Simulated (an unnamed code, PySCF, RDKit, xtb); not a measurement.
# C4H11FSi: a search for the lowest isomer, part 3 of 3

Given the formula C4H11FSi and nothing else, which arrangement of the atoms is the most stable in the gas at 298.15 K, and what are its properties?

xtb, the unnamed code and PySCF; isolated molecules. The steps go on from the part before.

## 14. Frequencies after a tight-binding relaxation (GFN2-xTB)

The input, start.xyz:

```xyz
17
c445b
C     -1.669487     1.158857    -0.879591
C      1.425308     1.075417    -1.304238
C     -1.943338    -0.061033    -1.778552
C      0.067667     3.631137    -0.182646
F     -0.310800     2.707085    -2.839908
Si    -0.122068     2.143732    -1.317032
H     -2.527994     1.844839    -0.911297
H     -1.585868     0.839455     0.170135
H      1.603530     0.650313    -0.308434
H      2.310471     1.661327    -1.578123
H      1.346576     0.242659    -2.012299
H     -2.059277     0.236416    -2.826836
H     -2.859866    -0.583680    -1.479776
H     -1.122554    -0.786414    -1.731523
H      0.936289     4.237926    -0.463894
H     -0.817234     4.277027    -0.221580
H      0.205093     3.317605     0.859843
```

Run with:

```sh
xtb start.xyz --gfn 2 --ohess tight
```

The log of the run, cut to the lines that bear on the results:

```text
[...]
         ::                     SUMMARY                     ::
         :::::::::::::::::::::::::::::::::::::::::::::::::::::
         :: total energy             -20.680196972961 Eh    ::
         :: gradient norm              0.000173914542 Eh/a0 ::
         :: HOMO-LUMO gap              6.616775859399 eV    ::
         ::.................................................::
         :: SCC energy               -20.929089000708 Eh    ::
         :: -> isotropic ES            0.033788975716 Eh    ::
         :: -> anisotropic ES          0.005409598833 Eh    ::
         :: -> anisotropic XC          0.008570004552 Eh    ::
         :: -> dispersion             -0.009944858387 Eh    ::
         :: repulsion energy           0.248892027747 Eh    ::
         :: add. restraining           0.000000000000 Eh    ::
         :: total charge              -0.000000000000 e     ::
         :::::::::::::::::::::::::::::::::::::::::::::::::::::
[...]
          | TOTAL ENERGY              -20.680196972964 Eh   |
          | TOTAL ENTHALPY            -20.527556880403 Eh   |
          | TOTAL FREE ENERGY         -20.573609635488 Eh   |
          | GRADIENT NORM               0.000173942984 Eh/α |
[...]
```

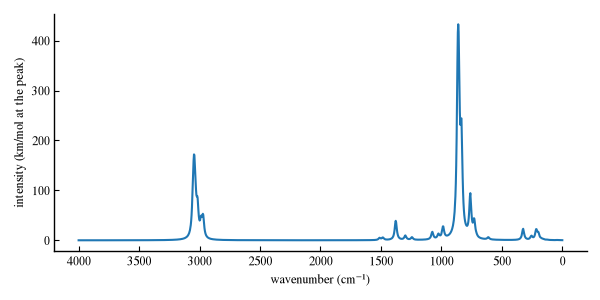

Harmonic infrared spectrum, unscaled, lines broadened by 10 cm⁻¹.

## 15. Electronic excitations (TD-B3LYP/def2-SVPD)

An in-house driver calls PySCF's response routines at TD-B3LYP/def2-SVPD; it has no typed input.

The log of the run:

```text
coarse grid: 13880 points
cycle   1  E = -548.0448833811  dE =  1.298e-01  |g| = 7.239e-01  |ddm| = 5.571e+00
cycle   2  E = -547.9558172688  dE =  8.907e-02  |g| = 1.018e+00  |ddm| = 1.735e+00
cycle   3  E = -548.1588848998  dE = -2.031e-01  |g| = 1.263e-01  |ddm| = 9.550e-01
cycle   4  E = -548.1618761349  dE = -2.991e-03  |g| = 2.688e-02  |ddm| = 1.588e-01
cycle   5  E = -548.1620286396  dE = -1.525e-04  |g| = 4.778e-03  |ddm| = 3.204e-02
cycle   6  E = -548.1620339803  dE = -5.341e-06  |g| = 1.484e-03  |ddm| = 1.083e-02
final grid: 127456 points
cycle   7  E = -548.2408389635  dE = -4.453e-05  |g| = 6.267e-03  |ddm| = 1.166e-01
cycle   8  E = -548.2408322724  dE =  6.691e-06  |g| = 8.275e-03  |ddm| = 1.721e-02
cycle   9  E = -548.2408490756  dE = -1.680e-05  |g| = 8.457e-04  |ddm| = 8.955e-03
cycle  10  E = -548.2408491954  dE = -1.198e-07  |g| = 1.701e-04  |ddm| = 9.646e-04
cycle  11  E = -548.2408492002  dE = -4.812e-09  |g| = 4.854e-05  |ddm| = 2.855e-04
cycle  12  E = -548.2408492008  dE = -5.625e-10  |g| = 1.528e-05  |ddm| = 1.006e-04
converged SCF energy = -548.2408492008

Static polarisability (au): isotropic 75.188, principal 65.882 75.976 83.707

Singlet excitations
state   eV       nm        f      main configurations
  1   7.2893    170.1   0.01729   H->L 0.98
  2   7.7198    160.6   0.05702   H-1->L 0.96
  3   7.9332    156.3   0.04031   H->L+1 0.93
  4   8.1629    151.9   0.00140   H->L+2 0.60, H->L+3 0.33
  5   8.3045    149.3   0.00540   H->L+3 0.62, H->L+2 0.35
  6   8.3925    147.7   0.05143   H-1->L+1 0.88
  7   8.5707    144.7   0.01590   H-1->L+2 0.56, H-1->L+3 0.34
  8   8.7730    141.3   0.00826   H-1->L+3 0.42, H-1->L+2 0.32, H->L+4 0.19

Triplet excitations (Tamm-Dancoff, eV): 7.1563 7.5666 7.7456
```

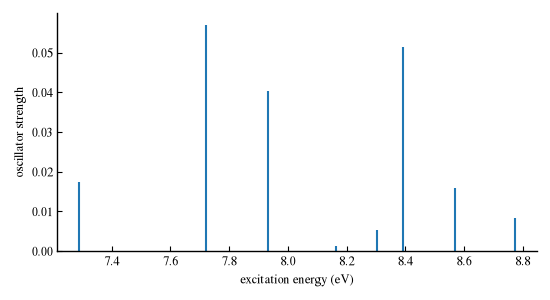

Vertical excitations as sticks.

The roots found:

```tsv
excited state	energy (eV)	strength
1	7.289	0.0173
2	7.720	0.0570
3	7.933	0.0403
4	8.163	0.0014
5	8.305	0.0054
6	8.393	0.0514
7	8.571	0.0159
8	8.773	0.0083
```

## 16. NMR shieldings (GIAO PBE0/pcSseg-1)

An in-house driver calls PySCF's response routines at GIAO PBE0/pcSseg-1; it has no typed input.

The log of the run:

```text
coarse grid: 13880 points
cycle   1  E = -547.8904241261  dE =  1.738e-01  |g| = 6.885e-01  |ddm| = 3.447e+00
cycle   2  E = -547.8438514424  dE =  4.657e-02  |g| = 8.996e-01  |ddm| = 1.223e+00
cycle   3  E = -547.9865006554  dE = -1.426e-01  |g| = 9.774e-02  |ddm| = 7.279e-01
cycle   4  E = -547.9882093832  dE = -1.709e-03  |g| = 2.284e-02  |ddm| = 8.293e-02
cycle   5  E = -547.9883134424  dE = -1.041e-04  |g| = 2.975e-03  |ddm| = 1.920e-02
cycle   6  E = -547.9883150654  dE = -1.623e-06  |g| = 1.031e-03  |ddm| = 3.260e-03
final grid: 127456 points
cycle   7  E = -548.0285275249  dE = -3.268e-05  |g| = 8.266e-03  |ddm| = 2.242e-02
cycle   8  E = -548.0285224446  dE =  5.080e-06  |g| = 9.442e-03  |ddm| = 1.337e-02
cycle   9  E = -548.0285450481  dE = -2.260e-05  |g| = 6.078e-04  |ddm| = 7.131e-03
cycle  10  E = -548.0285450987  dE = -5.059e-08  |g| = 2.335e-04  |ddm| = 5.858e-04
cycle  11  E = -548.0285451066  dE = -7.981e-09  |g| = 3.784e-05  |ddm| = 1.747e-04
cycle  12  E = -548.0285451068  dE = -1.910e-10  |g| = 1.712e-05  |ddm| = 4.373e-05
converged SCF energy = -548.0285451068

GIAO shielding tensors (ppm)
atom      isotropic    diamagn.    paramagn.     s11        s22        s33       span
  0 C      173.116     256.434     -83.318    164.949    172.581    181.818     16.869
  1 C      187.696     258.011     -70.314    176.746    192.015    194.329     17.583
  2 C      177.002     247.760     -70.757    170.190    173.667    187.150     16.960
  3 C      185.072     255.041     -69.969    176.967    184.568    193.681     16.714
  4 F      366.818     463.768     -96.950    355.282    359.581    385.590     30.308
  5 Si     311.525     878.165    -566.640    294.323    299.530    340.723     46.401
  6 H       30.670      30.359       0.312     25.774     29.942     36.294     10.521
  7 H       31.223      36.081      -4.858     26.808     30.154     36.706      9.898
  8 H       31.717      35.557      -3.840     27.959     28.782     38.410     10.451
  9 H       31.124      29.739       1.385     26.865     28.458     38.048     11.184
 10 H       30.889      33.079      -2.190     26.143     29.315     37.210     11.067
 11 H       30.286      29.036       1.250     25.531     28.880     36.446     10.915
 12 H       30.212      29.635       0.577     24.950     27.601     38.084     13.134
 13 H       30.555      33.202      -2.647     25.446     29.968     36.251     10.805
 14 H       31.080      27.516       3.564     26.767     28.483     37.991     11.225
 15 H       31.136      27.682       3.454     26.744     28.778     37.886     11.142
 16 H       31.614      33.303      -1.688     27.730     29.175     37.938     10.208
```

Isotropic shieldings, averaged over atoms that the bond graph makes equivalent (absolute, not shifts):

```tsv
atoms	shielding (ppm)
C1	173.1
C2, C4	186.4
C3	177.0
F5	366.8
Si6	311.5
H7, H8	30.95
H9, H10, H11, H15, H16, H17	31.26
H12, H13, H14	30.35
```

## 17. The cation at the same geometry (PBE0/def2-SVPD)

The input, input.yaml:

```yaml
crystal:
  periodic: [false, false, false]
  atoms:
    - symbol: C
      position_ang: [-1.669487, 1.158857, -0.879591]
    - symbol: C
      position_ang: [1.425308, 1.075417, -1.304238]
    - symbol: C
      position_ang: [-1.943338, -0.061033, -1.778552]
    - symbol: C
      position_ang: [0.067667, 3.631137, -0.182646]
    - symbol: F
      position_ang: [-0.310800, 2.707085, -2.839908]
    - symbol: Si
      position_ang: [-0.122068, 2.143732, -1.317032]
    - symbol: H
      position_ang: [-2.527994, 1.844839, -0.911297]
    - symbol: H
      position_ang: [-1.585868, 0.839455, 0.170135]
    - symbol: H
      position_ang: [1.603530, 0.650313, -0.308434]
    - symbol: H
      position_ang: [2.310471, 1.661327, -1.578123]
    - symbol: H
      position_ang: [1.346576, 0.242659, -2.012299]
    - symbol: H
      position_ang: [-2.059277, 0.236416, -2.826836]
    - symbol: H
      position_ang: [-2.859866, -0.583680, -1.479776]
    - symbol: H
      position_ang: [-1.122554, -0.786414, -1.731523]
    - symbol: H
      position_ang: [0.936289, 4.237926, -0.463894]
    - symbol: H
      position_ang: [-0.817234, 4.277027, -0.221580]
    - symbol: H
      position_ang: [0.205093, 3.317605, 0.859843]
basis:
  gaussian: {orbitals: def2-SVPD}
total_charge: 1
magnetization: {spin_polarized: true, initial_magnetization: 1}
hamiltonian: {xc: {name: PBE0}}
```

Run with:

```sh
dft run input.yaml --threads 2 --pin off --max-ram 4350MiB --events-out events.jsonl --progress --plain --runs-dir runs
```

The log of the run, cut to the lines that bear on the results:

```text
Warning: RAYON_NUM_THREADS=2 ignored (pool sized by the plan → 2); use --threads N
[... 2 set-up lines as earlier in the session ...]
[...]
1810 factors; their error is unknown
[...]
mean field -14896.30310365 eV, -547.4290419823 hartree, gradient 1.2e-5 eV, S^2 0.754121; 3 other end points of the search recorded, 0 dependent functions left out
reference -14896.30314244 eV, -547.4290434077 hartree; 29, 28 occupied and 186, 187 virtual orbitals, 1810 factors
Total energy: -14896.30314244 eV, -547.4290434077 hartree
```

Wall time 26 s (2 threads of Arm Neoverse V1, shared host); peak memory 0.87 GiB.

Difference from the parent: 10.11 eV.

## 18. The anion at the same geometry (PBE0/def2-SVPD)

The input, input.yaml:

```yaml
basis:
  gaussian: {orbitals: def2-SVPD}
crystal:
  periodic: [false, false, false]
  atoms:
    - {symbol: C, position_ang: [-1.669487, 1.158857, -0.879591]}
    - {symbol: C, position_ang: [1.425308, 1.075417, -1.304238]}
    - {symbol: C, position_ang: [-1.943338, -0.061033, -1.778552]}
    - {symbol: C, position_ang: [0.067667, 3.631137, -0.182646]}
    - {symbol: F, position_ang: [-0.310800, 2.707085, -2.839908]}
    - {symbol: Si, position_ang: [-0.122068, 2.143732, -1.317032]}
    - {symbol: H, position_ang: [-2.527994, 1.844839, -0.911297]}
    - {symbol: H, position_ang: [-1.585868, 0.839455, 0.170135]}
    - {symbol: H, position_ang: [1.603530, 0.650313, -0.308434]}
    - {symbol: H, position_ang: [2.310471, 1.661327, -1.578123]}
    - {symbol: H, position_ang: [1.346576, 0.242659, -2.012299]}
    - {symbol: H, position_ang: [-2.059277, 0.236416, -2.826836]}
    - {symbol: H, position_ang: [-2.859866, -0.583680, -1.479776]}
    - {symbol: H, position_ang: [-1.122554, -0.786414, -1.731523]}
    - {symbol: H, position_ang: [0.936289, 4.237926, -0.463894]}
    - {symbol: H, position_ang: [-0.817234, 4.277027, -0.221580]}
    - {symbol: H, position_ang: [0.205093, 3.317605, 0.859843]}
scf: {lower_state_search: off}
magnetization: {spin_polarized: true, initial_magnetization: 1}
total_charge: -1
hamiltonian: {xc: {name: PBE0}}
```

Run with:

```sh
dft run input.yaml --threads 2 --pin off --max-ram 4350MiB --events-out events.jsonl --progress --plain --runs-dir runs
```

The log of the run, cut to the lines that bear on the results:

```text
Warning: RAYON_NUM_THREADS=2 ignored (pool sized by the plan → 2); use --threads N
[... 2 set-up lines as earlier in the session ...]
[...]
1810 factors; their error is unknown
[...]
mean field -14904.87270605 eV, -547.7439690619 hartree, gradient 5.7e-6 eV, S^2 0.750291; 0 other end points of the search recorded, 0 dependent functions left out
reference -14904.87275382 eV, -547.7439708173 hartree; 30, 29 occupied and 185, 186 virtual orbitals, 1810 factors
Total energy: -14904.87275382 eV, -547.7439708173 hartree
Checks for a lower state left out: stability, starts, cluster_reference, orbital_swaps, neighbouring_geometries, increment
```

It took 14 s on 2 threads of Arm Neoverse V1, shared host; peak memory 0.78 GiB.

Parent less the species with the added electron: -1.54 eV. The extra electron isn't bound at this geometry, so the number measures the basis, not the molecule.

## 19. The triplet at the same geometry (PBE0/def2-SVPD)

input.yaml, as its differences from that of step 18:

```diff
@@ -1,3 +1 @@
-basis:
-  gaussian: {orbitals: def2-SVPD}
 crystal:
@@ -22,5 +20,9 @@
     - {symbol: H, position_ang: [0.205093, 3.317605, 0.859843]}
-scf: {lower_state_search: off}
-magnetization: {spin_polarized: true, initial_magnetization: 1}
-total_charge: -1
-hamiltonian: {xc: {name: PBE0}}
+basis:
+  gaussian:
+    orbitals: def2-SVPD
+hamiltonian:
+  xc: {name: PBE0}
+magnetization:
+  spin_polarized: true
+  initial_magnetization: 2
```

Run with:

```sh
dft run input.yaml --threads 2 --pin off --max-ram 4350MiB --events-out events.jsonl --progress --plain --runs-dir runs
```

The log of the run, cut to the lines that bear on the results:

```text
Warning: RAYON_NUM_THREADS=2 ignored (pool sized by the plan → 2); use --threads N
[... 2 set-up lines as earlier in the session ...]
[...]
1810 factors; their error is unknown
[...]
mean field -14898.92162829 eV, -547.5252709880 hartree, gradient 1.3e-5 eV, S^2 2.003590; 8 other end points of the search recorded, 0 dependent functions left out
reference -14898.92167927 eV, -547.5252728613 hartree; 30, 28 occupied and 185, 187 virtual orbitals, 1810 factors
Total energy: -14898.92167927 eV, -547.5252728613 hartree
```

Run time: 38 s. Hardware: 2 threads of Arm Neoverse V1, shared host; peak memory 0.91 GiB.

It lies 7.50 eV above the singlet.

## 20. Outcome

This closing draws on all 3 parts.

| quantity | value |
| --- | --- |
| lowest structure found | CC[Si](C)(C)F, singlet, C1 |
| next finalist | CC[Si](C)(C)F, singlet, 0.5 kcal/mol higher in G |
| share at equilibrium, among the finalists | 68.3 % |
| funnel | 92 starts, 90 minima at GFN2-xTB, 18 screening runs, 6 relaxed, 3 ranked |
| harmonic wavenumbers, lowest and highest (B3LYP/6-31G*) | 57 and 3124 cm⁻¹ |
| rotational constants, same geometry | 0.1082, 0.06398, 0.06125 cm⁻¹ |
| dipole moment (PBE0/def2-SVPD) | 1.97 D |
| HOMO energy (PBE0/def2-SVPD) | -8.18 eV |
| LUMO energy (PBE0/def2-SVPD) | 0.46 eV |
| HOMO–LUMO gap (PBE0/def2-SVPD) | 8.65 eV |
| lowest excitation (TD-B3LYP/def2-SVPD) | 7.29 eV (f = 0.017) |
| strongest of the states computed, same level | 7.72 eV (f = 0.057) |
| lowest triplet excitation, same level, Tamm-Dancoff | 7.16 eV |
| vertical ionisation energy | 10.11 eV |
| vertical electron affinity | -1.54 eV (unbound: the value depends on the basis) |
| vertical triplet less singlet | +7.50 eV |

What this shows: `CC[Si](C)(C)F` comes out lowest. The next finalist is drawn with the same bonds. At 0.5 kcal/mol the two aren't resolved. HF/STO-3G, r2SCAN-D4/def2-SVP, B3LYP/6-31G*, HF/def2-SVP and MP2/def2-SVP already put its bonding pattern lowest among the structures in one piece; GFN2-xTB favours the singlet CC(C)C[SiH2]F (c570a, not a finalist). 5 minima inside the window were never screened. Lowest found is not proven lowest: the search is finite, and each finalist counts with one conformer. Patterns outside the rules of the enumeration were met only by chance.
